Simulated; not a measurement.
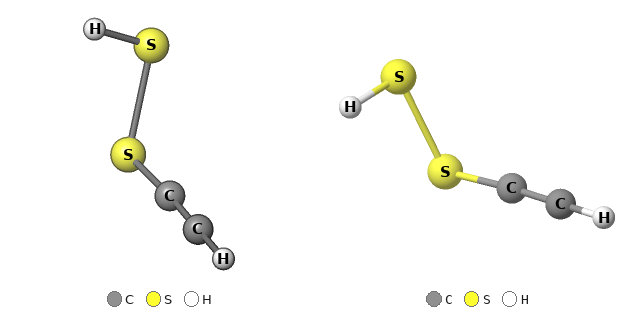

Two views of one molecule.

The geometry was computed by an optimisation with PBE0-D4/def2-TZVP. No frequency run is at hand to confirm it as a minimum.

Description:

Formula C₂H₂S₂. This geometry has C1 symmetry. Coordination: 2 C linear; 2 S bent.

The parts below concern this one geometry. Atoms keep their numbers from picture to picture.

### Electronic properties

No frequency run is at hand to confirm it as a minimum. Level of theory: RKS PBE0-D4/def2-TZVPP.

Predict the main results.

- HOMO energy (Kohn–Sham orbital): −7.03 eV
- LUMO energy (Kohn–Sham orbital): −1.58 eV
- HOMO–LUMO gap: 5.45 eV

### Charges

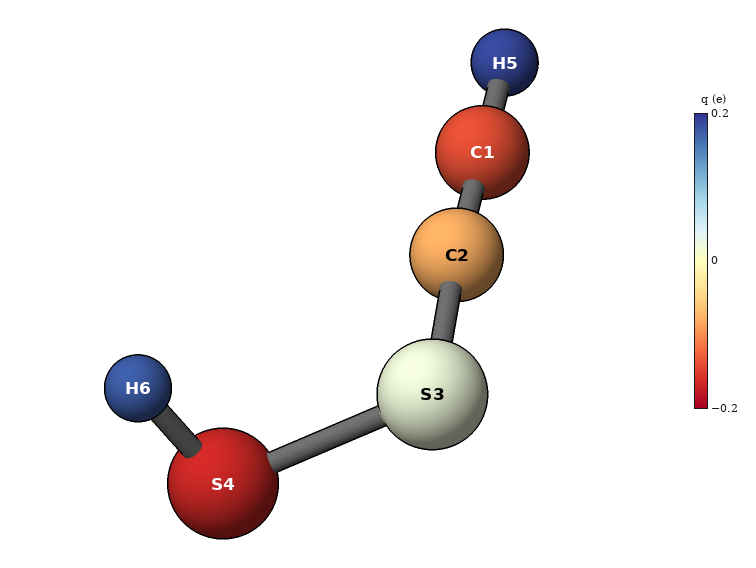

Atoms are coloured by their Mulliken charges. No frequency run is at hand to confirm it as a minimum. Method: RKS PBE0-D4/def2-TZVP.

Give the Mulliken charges atom by atom.

```csv
atom,value (e)
C1,−0.14
C2,−0.08
S3,0.02
S4,−0.16
H5,0.19
H6,0.17
```

### Dipole moment

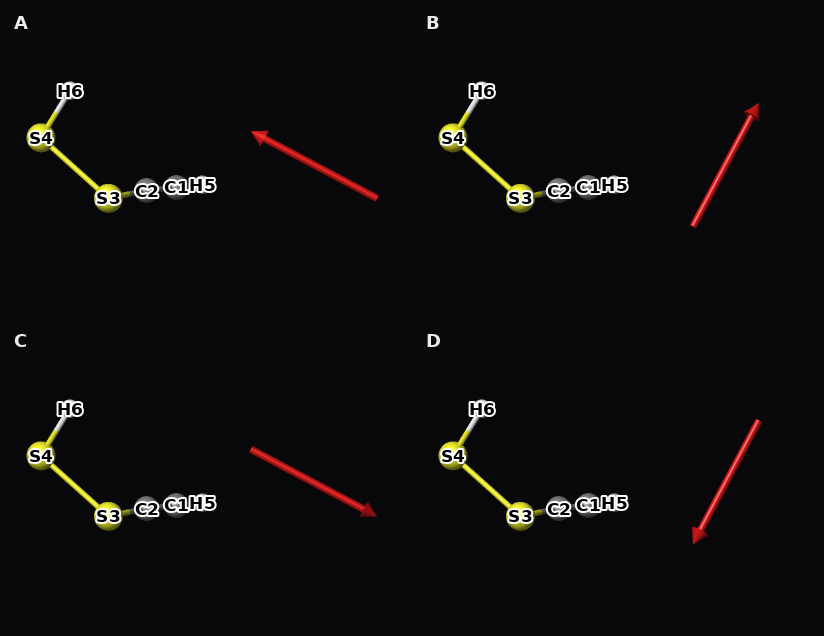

The same molecule four times, each with an arrow. No frequency run is at hand to confirm it as a minimum. Level of theory: RKS PBE0-D4/def2-TZVP.

**Which arrow points along the dipole moment, from the negative to the positive end?**

B. The dipole moment is 1.13 D; it points from the side of S3 to the side of H5 (the outermost atoms at the two ends).

Mulliken values depend strongly on the basis set and can even reverse the polarity of a bond.

Wall-clock times with 6 atoms in the input: PBE0-D4/def2-TZVPP, 2.7 s; PBE0-D4/def2-TZVP, 21 s. They ran on 2 threads of Arm Neoverse V1. Launch command: `dft run in.yaml --threads 2 --pin off --events-out ev --progress --plain --max-ram 4352MiB`. Each time covers all that its run computed. The hosts were shared with other jobs. The program was a development build.
